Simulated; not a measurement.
# AlIn3Sb4: a closer look at a trial structure

The task, for AlIn3Sb4: get its elastic tensor and repeat the electronic structure at other levels of theory.

Computed with an electronic-structure code (DFT PBE, scalar-relativistic, plane waves, PAW, unless a step names another level, unless a step's input says otherwise).

1 further run of the same task is left out (it didn't finish). Runs told in other sessions of the task aren't counted.

## Step 1: The system as given

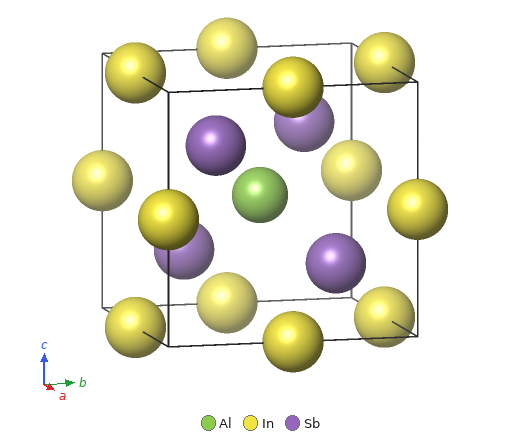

The starting structure, seen slightly off an axis (aluminium green, indium yellow, antimony purple). Atoms on the faces are drawn again on the opposite ones.

Structure file:

```
Al In Sb
1.0
     6.52731    0.00000    0.00000
     0.00000    6.52731    0.00000
     0.00000    0.00000    6.52731
Al In Sb
1 3 4
Cartesian
  3.2637 3.2637 3.2637
  0.0000 3.2637 0.0000
  0.0000 0.0000 3.2637
  3.2637 0.0000 0.0000
  1.6906 4.8367 4.8367
  1.6906 1.6906 1.6906
  4.8367 4.8367 1.6906
  4.8367 1.6906 4.8367
```

The cell was relaxed beforehand at this level, from a generated guess; it is a trial structure. At a tolerance of 0.05 Å it has space group P-43m (No. 215); it has 34.76 Å³/atom, an uncorrected energy of -0.13 eV/atom over the elements and, on its mesh, gap none (metal).

## Step 2: Strained cells: the elastic tensor

The input, input.yaml:

```yaml
crystal:
  lattice:
    - [6.5294052833, 0.0, 0.0]
    - [0.0, 6.5294052833, 0.0]
    - [0.0, 0.0, 6.5294052833]
  atoms:
    - { symbol: Al, position: [0.5, 0.5, 0.5] }
    - { symbol: In, position: [0.0, 0.5, 0.0] }
    - { symbol: In, position: [0.0, 0.0, 0.5] }
    - { symbol: In, position: [0.5, 0.0, 0.0] }
    - { symbol: Sb, position: [0.2590465157, 0.7409534843, 0.7409534843] }
    - { symbol: Sb, position: [0.2590465157, 0.2590465157, 0.2590465157] }
    - { symbol: Sb, position: [0.7409534843, 0.7409534843, 0.2590465157] }
    - { symbol: Sb, position: [0.7409534843, 0.2590465157, 0.7409534843] }
basis:
  ecutwfc: 420
kpoints:
  mp_grid: { grid: [6, 6, 6] }
hamiltonian:
  xc: pbe
scf:
  occupations: { method: fermi_dirac, width: 0.15 }
output:
  forces: true
  stress: true
  eigenvalues: true
elastic:
  mode: relaxed_ion
  amplitude: 0.005
  stencil: two_point
```

Command:

```bash
dft run input.yaml --threads 4 --pin off --max-ram 8192MiB --backend cpu --events-out ev --progress --plain --runs-dir out
```

The log of the run:

```text
Warning: RAYON_NUM_THREADS=4 ignored (pool sized by the plan → 4); use --threads N
band count auto-derived: 68 (N_el = 102.0; filled up to band 51; 62 by the electrons, moments and atoms)
Engine: dft, x86_64-unknown-linux-gnu
Pseudopotentials: kind: paw
Pseudopotential: Al, paw, valence charge 3, recommended cutoff 420 eV (normal), Al.paw
Pseudopotential: In, paw, valence charge 13, recommended cutoff 420 eV (normal), In.paw
Pseudopotential: Sb, paw, valence charge 15, recommended cutoff 420 eV (normal), Sb.paw
Functional definition: PBE
  parameter kappa = 0.804
  parameter beta = 0.06672455060314922
  exchange = pbe_x(kappa = kappa, mu = beta*pi^2/3)
  correlation = pbe_c(beta = beta)
Crystal: 8 atoms, lattice volume = 278.369 Å³
Basis set: ecut = 420 eV, 5449 PW (Γ), exchange–correlation on 90×90×90 points (8 copies of the dense FFT grid, shifted against one another)
Bands: 68, of which v1, the nominal top of the filled ones, is band 51 counted from 1 (50 counted from 0)
Symmetry: 24 space group operations
Space group: P-43m (ITA 215), of the structure as read, at distance tolerance 6.5e-5 Å
k-points: 20 of 216 (time reversal used)
Non-local potential: Al, projectors of the file, l = 0: 2, l = 1: 2, l = 2: 1
Non-local potential: In, projectors of the file, l = 0: 2, l = 1: 2, l = 2: 2, l = 3: 2
Non-local potential: Sb, projectors of the file, l = 0: 2, l = 1: 2, l = 2: 2, l = 3: 2
PAW form: soft (Blöchl's): semilocal exchange-correlation on the pseudo side does not see the compensation charge
PAW one-centre angular grid: Al, 110 points (default); XC on 64 Gauss nodes
PAW one-centre angular grid: In, 590 points (default); XC on 64 Gauss nodes
PAW one-centre angular grid: Sb, 590 points (default); XC on 64 Gauss nodes
Initial density: superposition of atomic densities (neutral atoms: chi_scale 0, normalization atom), corrected by the library's trained network
Initial wavefunctions: pseudopotential atomic-orbital guess
Functional: x = pbe(κ = 0.804, μ = 0.2195149727645171), c = pbe(β = 0.06672455060314922)
SCF iter   1: F=—  HF=-43270.060613 eV  |F-HF|=—  |Δ(HF+E_count)|=         —  Δρ=1.72e-3  dr2=1.92e-2  ethr=1.77e-3  ⟨swp⟩=8.7  Hψ=6058  notcnv=0  defer=6
preconditioner: auto → Resta (q_TF=auto, 2.308 Å⁻¹)  ε∞=2.7  [insulator: Δε(μ)=0.519 eV  Ē_g=13.258 eV  σ=0.150 eV  W_gap=0.69  n_scr=56 (ndim 8)  ℏωp=17.5 eV  f_vac=0.100  D(μ)=0.23/eV (n_scr^D=0)  ε∞_Penn≈2.7]
SCF iter   2: F=—  HF=-43270.050136 eV  |F-HF|=—  |Δ(HF+E_count)|=   1.05e-2  Δρ=9.84e-4  dr2=5.42e-3  ethr=1.88e-5  ⟨swp⟩=2.0  Hψ=2201  notcnv=0  defer=8
SCF iter   3: F=—  HF=-43270.050070 eV  |F-HF|=—  |Δ(HF+E_count)|=   6.62e-5  Δρ=4.48e-4  dr2=7.49e-4  ethr=5.32e-6  ⟨swp⟩=2.0  Hψ=1950  notcnv=0  defer=8
SCF iter   4: F=—  HF=-43270.050139 eV  |F-HF|=—  |Δ(HF+E_count)|=   6.96e-5  Δρ=1.88e-4  dr2=1.26e-4  ethr=7.34e-7  ⟨swp⟩=2.0  Hψ=1894  notcnv=0  defer=8
SCF iter   5: F=—  HF=-43270.050259 eV  |F-HF|=—  |Δ(HF+E_count)|=   1.20e-4  Δρ=5.78e-5  dr2=1.37e-5  ethr=1.24e-7  ⟨swp⟩=2.0  Hψ=1984  notcnv=0  defer=8
SCF iter   6: F=—  HF=-43270.050240 eV  |F-HF|=—  |Δ(HF+E_count)|=   1.85e-5  Δρ=2.77e-5  dr2=2.16e-6  ethr=1.35e-8  ⟨swp⟩=2.0  Hψ=2218  notcnv=0  defer=8
SCF iter   7: F=—  HF=-43270.050209 eV  |F-HF|=—  |Δ(HF+E_count)|=   3.17e-5  Δρ=3.41e-6  dr2=3.99e-8  ethr=2.12e-9  ⟨swp⟩=2.0  Hψ=1990  notcnv=0  defer=8
SCF iter   8: F=—  HF=-43270.050209 eV  |F-HF|=—  |Δ(HF+E_count)|=   1.56e-7  Δρ=6.16e-7  dr2=1.57e-9  ethr=3.91e-11  ⟨swp⟩=2.0  Hψ=1690  notcnv=0  defer=8
SCF iter   9: F=—  HF=-43270.050209 eV  |F-HF|=—  |Δ(HF+E_count)|=   4.90e-9  Δρ=3.17e-7  dr2=2.42e-10  ethr=1.54e-12  ⟨swp⟩=3.0  Hψ=2498  notcnv=0  defer=8
SCF iter  10: F=—  HF=-43270.050209 eV  |F-HF|=—  |Δ(HF+E_count)|=  1.16e-10  Δρ=6.31e-8  dr2=1.34e-11  ethr=2.37e-13 (applied; sched 1.00e-12)  ⟨swp⟩=2.0  Hψ=2388  notcnv=0  defer=11
SCF iter  11: F=—  HF=-43270.050209 eV  |F-HF|=—  |Δ(HF+E_count)|=  2.18e-11  Δρ=1.43e-8  dr2=1.07e-12  ethr=1.31e-14 (applied; sched 1.00e-12)  ⟨swp⟩=2.0  Hψ=2389  notcnv=0  defer=34
SCF iter  12: F=—  HF=-43270.050209 eV  |F-HF|=—  |Δ(HF+E_count)|=    0.00e0  Δρ=5.27e-9  dr2=1.03e-13  ethr=1.05e-15 (applied; sched 1.00e-12)  ⟨swp⟩=3.0  Hψ=2603  notcnv=0  defer=34
SCF iter  13: F=-43270.050209 eV  HF=-43270.050209 eV  |F-HF|=1.46e-11  |Δ(HF+E_count)|=  7.28e-12  Δρ=1.25e-9  dr2=5.07e-15  ethr=1.00e-12  ⟨swp⟩=11.2  Hψ=5120  notcnv=0
SCF 1 converged in 13 iterations: F = -43270.050209 eV  dr2 = 5.07e-15
Crystal: 8 atoms, lattice volume = 276.977 Å³
Symmetry: 8 space group operations
k-points: 40 of 216 (time reversal used)
Initial density: handed on by an earlier stage of this run
Initial wavefunctions: pseudopotential atomic-orbital guess (no wavefunctions were taken with the density)
iter 1 solved again at ethr=6.66e-5 eV; its pass at ethr=3.10e-3 eV (dr2=6.79e-2 eV) is discarded
SCF iter   1: F=—  HF=-43270.088850 eV  |F-HF|=—  |Δ(HF+E_count)|=         —  Δρ=7.19e-3  dr2=7.99e-2  ethr=6.66e-5  ⟨swp⟩=1.3  Hψ=15295  notcnv=0
preconditioner: auto → Resta (q_TF=auto, 2.310 Å⁻¹)  ε∞=2.8  [insulator: Δε(μ)=0.523 eV  Ē_g=13.177 eV  σ=0.150 eV  W_gap=0.69  n_scr=56 (ndim 8)  ℏωp=17.6 eV  f_vac=0.085  D(μ)=0.22/eV (n_scr^D=0)  ε∞_Penn≈2.8]
SCF iter   2: F=—  HF=-43270.053619 eV  |F-HF|=—  |Δ(HF+E_count)|=   3.52e-2  Δρ=2.72e-3  dr2=1.02e-2  ethr=6.66e-5  ⟨swp⟩=3.0  Hψ=4000  notcnv=0
SCF iter   3: F=—  HF=-43270.049100 eV  |F-HF|=—  |Δ(HF+E_count)|=   4.52e-3  Δρ=5.58e-4  dr2=4.42e-4  ethr=1.00e-5  ⟨swp⟩=2.2  Hψ=4547  notcnv=0
SCF iter   4: F=—  HF=-43270.049008 eV  |F-HF|=—  |Δ(HF+E_count)|=   9.21e-5  Δρ=8.18e-5  dr2=2.49e-5  ethr=4.34e-7  ⟨swp⟩=2.6  Hψ=4503  notcnv=0
SCF iter   5: F=—  HF=-43270.048973 eV  |F-HF|=—  |Δ(HF+E_count)|=   3.51e-5  Δρ=2.89e-5  dr2=2.14e-6  ethr=2.44e-8  ⟨swp⟩=2.6  Hψ=5130  notcnv=0
SCF iter   6: F=—  HF=-43270.048943 eV  |F-HF|=—  |Δ(HF+E_count)|=   2.97e-5  Δρ=5.36e-6  dr2=1.40e-7  ethr=2.10e-9  ⟨swp⟩=2.0  Hψ=3336  notcnv=0
SCF iter   7: F=—  HF=-43270.048943 eV  |F-HF|=—  |Δ(HF+E_count)|=   1.24e-7  Δρ=2.26e-6  dr2=1.93e-8  ethr=1.38e-10  ⟨swp⟩=2.0  Hψ=4629  notcnv=0
SCF iter   8: F=—  HF=-43270.048943 eV  |F-HF|=—  |Δ(HF+E_count)|=   2.13e-8  Δρ=5.88e-7  dr2=1.54e-9  ethr=1.89e-11  ⟨swp⟩=2.0  Hψ=4836  notcnv=0
SCF iter   9: F=—  HF=-43270.048943 eV  |F-HF|=—  |Δ(HF+E_count)|=   3.48e-9  Δρ=1.33e-7  dr2=5.56e-11  ethr=1.51e-12  ⟨swp⟩=2.8  Hψ=4589  notcnv=0
SCF iter  10: F=—  HF=-43270.048943 eV  |F-HF|=—  |Δ(HF+E_count)|=  1.46e-10  Δρ=3.72e-8  dr2=5.06e-12  ethr=5.45e-14 (applied; sched 1.00e-12)  ⟨swp⟩=2.1  Hψ=4189  notcnv=0
SCF iter  11: F=—  HF=-43270.048943 eV  |F-HF|=—  |Δ(HF+E_count)|=  1.46e-11  Δρ=1.24e-8  dr2=7.29e-13  ethr=4.96e-15 (applied; sched 1.00e-12)  ⟨swp⟩=2.0  Hψ=4850  notcnv=0
SCF iter  12: F=-43270.048943 eV  HF=-43270.048943 eV  |F-HF|=0.00e0  |Δ(HF+E_count)|=    0.00e0  Δρ=4.68e-9  dr2=8.25e-14  ethr=1.00e-12  ⟨swp⟩=3.0  Hψ=9571  notcnv=0
SCF 2 converged in 12 iterations: F = -43270.048943 eV  dr2 = 8.25e-14
relax step   1: F+E_penalty+E_count = -43270.04894306 eV  Δ(F+E_penalty+E_count) = +0.000e0 eV  max|allowed force component| = 1.822e-3 eV/Å  Δτ_max = 0.0000 Å  (12 SCF iters, accepted)
[... from here on, the SCF cycles and remarks between the steps are left out ...]
relax step   2: F+E_penalty+E_count = -43270.04894172 eV  Δ(F+E_penalty+E_count) = +1.346e-6 eV  max|allowed force component| = 2.879e-3 eV/Å  Δτ_max = 0.0006 Å  (8 SCF iters, rejected (line search))
relax step   3: F+E_penalty+E_count = -43270.04894386 eV  Δ(F+E_penalty+E_count) = -8.028e-7 eV  max|allowed force component| = 6.804e-6 eV/Å  Δτ_max = 0.0002 Å  (8 SCF iters, accepted)
relax step   1: F+E_penalty+E_count = -43270.04895669 eV  Δ(F+E_penalty+E_count) = +0.000e0 eV  max|allowed force component| = 1.647e-3 eV/Å  Δτ_max = 0.0000 Å  (12 SCF iters, accepted)
relax step   2: F+E_penalty+E_count = -43270.04895736 eV  Δ(F+E_penalty+E_count) = -6.698e-7 eV  max|allowed force component| = 3.516e-5 eV/Å  Δτ_max = 0.0002 Å  (8 SCF iters, accepted)
relax step   1: F+E_penalty+E_count = -43270.04931670 eV  Δ(F+E_penalty+E_count) = +0.000e0 eV  max|allowed force component| = 3.256e-2 eV/Å  Δτ_max = 0.0000 Å  (12 SCF iters, accepted)
relax step   2: F+E_penalty+E_count = -43270.04934227 eV  Δ(F+E_penalty+E_count) = -2.558e-5 eV  max|allowed force component| = 3.425e-2 eV/Å  Δτ_max = 0.0061 Å  (10 SCF iters, accepted)
relax step   3: F+E_penalty+E_count = -43270.04964478 eV  Δ(F+E_penalty+E_count) = -3.025e-4 eV  max|allowed force component| = 1.552e-3 eV/Å  Δτ_max = 0.0031 Å  (10 SCF iters, accepted)
relax step   4: F+E_penalty+E_count = -43270.04964511 eV  Δ(F+E_penalty+E_count) = -3.258e-7 eV  max|allowed force component| = 8.316e-4 eV/Å  Δτ_max = 0.0004 Å  (8 SCF iters, accepted)
relax step   5: F+E_penalty+E_count = -43270.04964518 eV  Δ(F+E_penalty+E_count) = -6.903e-8 eV  max|allowed force component| = 1.090e-4 eV/Å  Δτ_max = 0.0001 Å  (7 SCF iters, accepted)
relax step   6: F+E_penalty+E_count = -43270.04964518 eV  Δ(F+E_penalty+E_count) = -2.139e-9 eV  max|allowed force component| = 4.036e-5 eV/Å  Δτ_max = 0.0000 Å  (7 SCF iters, accepted)
relax step   1: F+E_penalty+E_count = -43270.04931670 eV  Δ(F+E_penalty+E_count) = +0.000e0 eV  max|allowed force component| = 3.256e-2 eV/Å  Δτ_max = 0.0000 Å  (12 SCF iters, accepted)
relax step   2: F+E_penalty+E_count = -43270.04964514 eV  Δ(F+E_penalty+E_count) = -3.284e-4 eV  max|allowed force component| = 3.611e-4 eV/Å  Δτ_max = 0.0037 Å  (9 SCF iters, accepted)
relax step   3: F+E_penalty+E_count = -43270.04964518 eV  Δ(F+E_penalty+E_count) = -3.703e-8 eV  max|allowed force component| = 3.484e-5 eV/Å  Δτ_max = 0.0001 Å  (7 SCF iters, accepted)
iter 1 solved again at ethr=1.00e-12 eV; its pass at ethr=3.10e-3 eV (dr2=8.66e-10 eV) is discarded
SCF iter   1: F=—  HF=-43270.049679 eV  |F-HF|=—  |Δ(HF+E_count)|=         —  Δρ=5.07e-7  dr2=9.38e-10  ethr=1.00e-12  ⟨swp⟩=2.2  Hψ=14853  notcnv=0
SCF iter   2: F=—  HF=-43270.049645 eV  |F-HF|=—  |Δ(HF+E_count)|=   3.39e-5  Δρ=2.77e-7  dr2=5.52e-10  ethr=9.20e-13 (applied; sched 1.00e-12)  ⟨swp⟩=3.0  Hψ=6998  notcnv=0
SCF iter   3: F=—  HF=-43270.049645 eV  |F-HF|=—  |Δ(HF+E_count)|=  6.55e-11  Δρ=1.78e-7  dr2=1.65e-10  ethr=5.41e-13 (applied; sched 1.00e-12)  ⟨swp⟩=1.3  Hψ=3562  notcnv=0
SCF iter   4: F=—  HF=-43270.049645 eV  |F-HF|=—  |Δ(HF+E_count)|=  1.46e-11  Δρ=1.09e-7  dr2=4.50e-11  ethr=1.62e-13 (applied; sched 1.00e-12)  ⟨swp⟩=1.9  Hψ=3653  notcnv=0
SCF iter   5: F=—  HF=-43270.049645 eV  |F-HF|=—  |Δ(HF+E_count)|=  1.46e-11  Δρ=8.32e-8  dr2=2.49e-11  ethr=4.41e-14 (applied; sched 1.00e-12)  ⟨swp⟩=1.0  Hψ=3536  notcnv=0
SCF iter   6: F=—  HF=-43270.049645 eV  |F-HF|=—  |Δ(HF+E_count)|=    0.00e0  Δρ=6.12e-8  dr2=1.36e-11  ethr=2.45e-14 (applied; sched 1.00e-12)  ⟨swp⟩=1.0  Hψ=3536  notcnv=0
SCF iter   7: F=—  HF=-43270.049645 eV  |F-HF|=—  |Δ(HF+E_count)|=    0.00e0  Δρ=4.88e-8  dr2=8.65e-12  ethr=1.34e-14 (applied; sched 1.00e-12)  ⟨swp⟩=1.0  Hψ=3536  notcnv=0
SCF iter   8: F=—  HF=-43270.049645 eV  |F-HF|=—  |Δ(HF+E_count)|=    0.00e0  Δρ=3.05e-8  dr2=3.46e-12  ethr=8.48e-15 (applied; sched 1.00e-12)  ⟨swp⟩=1.2  Hψ=3555  notcnv=0
SCF iter   9: F=—  HF=-43270.049645 eV  |F-HF|=—  |Δ(HF+E_count)|=    0.00e0  Δρ=1.57e-8  dr2=8.96e-13  ethr=3.40e-15 (applied; sched 1.00e-12)  ⟨swp⟩=2.0  Hψ=3814  notcnv=0
SCF iter  10: F=-43270.049645 eV  HF=-43270.049645 eV  |F-HF|=1.46e-11  |Δ(HF+E_count)|=  1.46e-11  Δρ=1.52e-10  dr2=8.49e-17  ethr=1.00e-12  ⟨swp⟩=3.2  Hψ=11499  notcnv=0
SCF 19 converged in 10 iterations: F = -43270.049645 eV  dr2 = 8.49e-17
SCF converged after 13 iterations
Free energy (F): -43270.050209 eV
Harris-Foulkes:  -43270.050209 eV  (|F-HF|=1.46e-11)
Internal energy: -43270.025975 eV  (E = F + TS)
E sigma→0 (E₀):  -43270.038092 eV
Entropy (-TS):   -0.024234 eV (-3.029 meV/atom)
Fermi energy:    6.684915 eV
--- Per-component energies (eV) ---
  E_band       = -1053.316065
  E_kinetic    = 1576.131301
  E_local      = -11971.497261  (includes V_loc(G=0)·N_el)
  E_nonlocal   = 2562.979581
  E_hartree    = 5193.323905
  E_xc         = -1236.101770
  E_vxc        = -707.538776  (∫ρ·V_xc dr)
  E_paw        = -31237.886464  (= ΣΔE_a)
  E_vpaw       = -2900.038788  (= ΣTr[D̂ρ^β])
  E_aug_tail   = 0.000069  (compensation charges beyond the density's cutoff)
  E_ewald      = -8156.975335
  E_smearing   = -0.024234  (= −TS)
  E_closure    = -0.000000  (closes the sum)
  Σ components = -43270.050209   (vs F -43270.050209, Δ=0.00e0)
--- Forces (eV/Å), atoms counted from 1 ---
  atom   1  Al     0.00000000     0.00000000     0.00000000
  atom   2  In     0.00000000     0.00000000    -0.00000000
  atom   3  In     0.00000000    -0.00000000     0.00000000
  atom   4  In     0.00000000    -0.00000000     0.00000000
  atom   5  Sb    -0.00001749     0.00001749     0.00001749
  atom   6  Sb    -0.00001749    -0.00001749    -0.00001749
  atom   7  Sb     0.00001749     0.00001749    -0.00001749
  atom   8  Sb     0.00001749    -0.00001749     0.00001749
  max |Σ_I F_I| component: 1.11e-16 eV/Å
--- Stress (GPa, compression-positive) ---
        0.000054       0.000000       0.000000
        0.000000       0.000054      -0.000000
        0.000000      -0.000000       0.000054
  P = ⅓ Tr σ = 0.0001 GPa (0.001 kbar)
--- Band table (eV; the first three rows and the last of 20) ---
  k-point 0: bands = ["-22.0196", "-22.0196", "-22.0180", "-22.0180", "-22.0180", "-22.0163", "-22.0163", "-22.0163", "-22.0085", "-22.0050", "-22.0050", "-22.0050", "-21.9996", "-21.9996", "-21.9996", "-21.9992", "-21.9992", "-21.9976", "-21.9976", "-21.9976", "-8.0710", "-8.0710", "-8.0710", "-8.0100", "-8.0100", "-8.0100", "-7.9876", "-7.9876", "-7.9876", "-7.9788", "-7.9624", "-7.9624", "-7.9568", "-7.9568", "-7.9419", "-3.9592", "-2.2056", "-2.2056", "-2.2056", "0.8201", "0.8201", "0.8567", "4.2524", "4.2524", "4.2524", "4.4075", "4.4075", "4.4075", "6.2315", "6.3662", "6.3662", "6.3662", "7.5249", "7.5249", "7.8501", "7.8501", "7.8501", "8.2781", "9.4175", "9.4175", "9.4175", "12.2364", "14.1133", "14.1133", "14.1133", "14.3548", "14.3548", "14.4463"]
[... 3 lines left out ...]
--- Elastic constants: 2 strain directions × 2 members + reference (group order 24) ---
  dense FFT box of the reference and of every strained cell: 45×45×45
  strains applied: 11, 23; error gains: componentwise 1.00 (the most a stress slope's error grows in a printed constant), spectral 1.73 (1 for all six strains in a standard setting)
  C = ∂σ_k/∂η_j (tension-positive GPa; Voigt order 11 22 33 23 13 12):
        58.467     29.655     29.655     -0.000     -0.000      0.000
        29.655     58.467     29.655      0.000      0.000     -0.000
        29.655     29.655     58.467     -0.000      0.000      0.000
        -0.000      0.000      0.000     26.917     -0.000      0.000
         0.000      0.000     -0.000      0.000     26.917     -0.000
        -0.000     -0.000      0.000     -0.000     -0.000     26.917
  reference stress σ⁰ (GPa):     -0.000     -0.000     -0.000      0.000     -0.000     -0.000
  C* (energy form; C + prestress term) asymmetry max|C*_kj − C*_jk| = 3.553e-15 GPa — a small one proves nothing (zero by symmetry where the batch's group is 432, −43m or m−3m); a large one is finite-difference/SCF noise where every solve meets its electron count
  moduli (Voigt/Reuss/Hill, GPa): K = 39.26/39.26/39.26   G = 21.91/19.98/20.95   E = 53.35   ν = 0.274
  mechanically stable: yes (min eigenvalue of sym C = 26.92 GPa)
  strain η (Voigt 11):  stress-route row diagonal C_11 = 58.47 GPa, energy-path curvature d²(F+E_count+ΔE)/dδ²/Ω₀ = 58.47 GPa
         δ    σ_11 (GPa)             F (eV)   n_scf  n_hpsi   n_pw
    -5.000e-3      -0.2943      -43270.0489439      10   46154   5456   relax 3 steps, max|allowed force component| 6.80e-6 eV/Å
     5.000e-3       0.2904      -43270.0489574      10   46370   5520   relax 2 steps, max|allowed force component| 3.52e-5 eV/Å
  strain η (Voigt 23):  stress-route row diagonal C_44 = 26.92 GPa, energy-path curvature d²(F+E_count+ΔE)/dδ²/Ω₀ = 26.92 GPa
         δ    σ_23 (GPa)             F (eV)   n_scf  n_hpsi   n_pw
    -5.000e-3      -0.1346      -43270.0496452      10   60192   5500   relax 6 steps, max|allowed force component| 4.04e-5 eV/Å
     5.000e-3       0.1346      -43270.0496452      10   59508   5500   relax 3 steps, max|allowed force component| 3.48e-5 eV/Å
```

It took 6.4 min on 4 threads of Intel Xeon Platinum 8488C (Sapphire Rapids), shared host; peak memory 1.3 GiB.

Derived from the tensor and the density, 5.121 g/cm³, with v_l = √((B+4G/3)/ρ), v_t = √(G/ρ), v_m = [(2/v_t³+1/v_l³)/3]^(−1/3) and Θ = (ħ/k_B)·v_m·(6π²n/V)^(1/3):

| quantity | value |
| --- | --- |
| bulk modulus B | 39.3 GPa |
| shear modulus G | 20.9 GPa |
| B/G | 1.87 |
| universal anisotropy index | 0.48 |
| sound speeds v_l, v_t | 3622, 2022 m/s |
| Debye temperature Θ | 205 K |

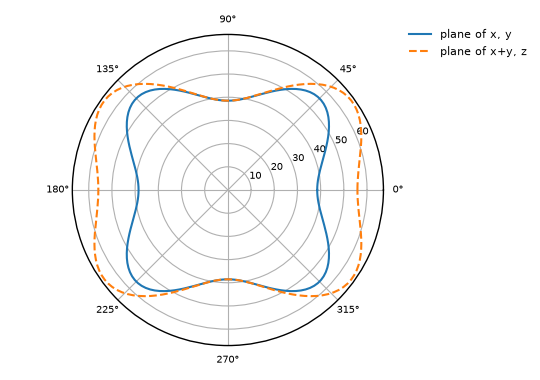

Young's modulus (GPa, as the radius) by direction in planes through the Cartesian axes; the angle runs from the first direction named to the second, and planes that repeat another are left out.

[end of part 1 of 2]
